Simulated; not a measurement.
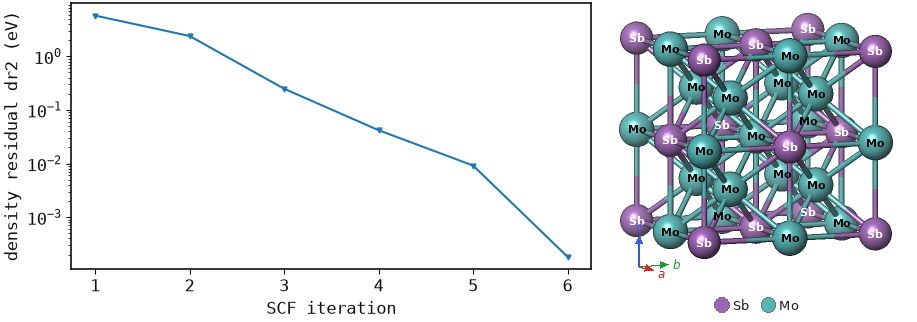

Beside the plot: the structure in its conventional cell.

The plot shows the SCF iterations of a calculation: density residual dr2.

SbMo₃ (4 atoms in the cell), run with an electronic-structure code.

```
crystal:
  lattice:
    - [0.0, 3.2249402602, 3.2249402602]
    - [3.2249402602, 0.0, 3.2249402602]
    - [3.2249402602, 3.2249402602, 0.0]
  atoms:
    - { symbol: Sb, position: [0.0, 0.0, 0.0] }
    - { symbol: Mo, position: [0.5, 0.5, 0.5] }
    - { symbol: Mo, position: [0.25, 0.25, 0.25] }
    - { symbol: Mo, position: [0.75, 0.75, 0.75] }
basis:
  ecutwfc: 420
kpoints:
  mp_grid: { grid: [12, 12, 12] }
hamiltonian:
  xc: pbe
  pseudopotentials: { kind: paw_fr }
scf:
  occupations: { method: gaussian, width: 0.1 }
  n_extra_bands: 2
output:
  forces: true
  eigenvalues: true
  stress: true
magnetization:
  noncollinear: true
  spin_orbit: true
```

Command:
```bash
dft run input.yaml --threads 1 --pin off --max-ram 2560MiB --backend cpu --events-out ev --progress --plain --runs-dir out
```

How did this run end?

It did not finish: the time limit cut it off after 6 iterations. The residual goes from 6 at the first step to 1.8 × 10⁻⁴ at the last.

The run behind this (4 atoms in its input) was stopped at its time limit after 55 s of wall time on one thread of Arm Neoverse V2, with a peak memory of 0.81 GiB. The host was shared, and the program was a development build.
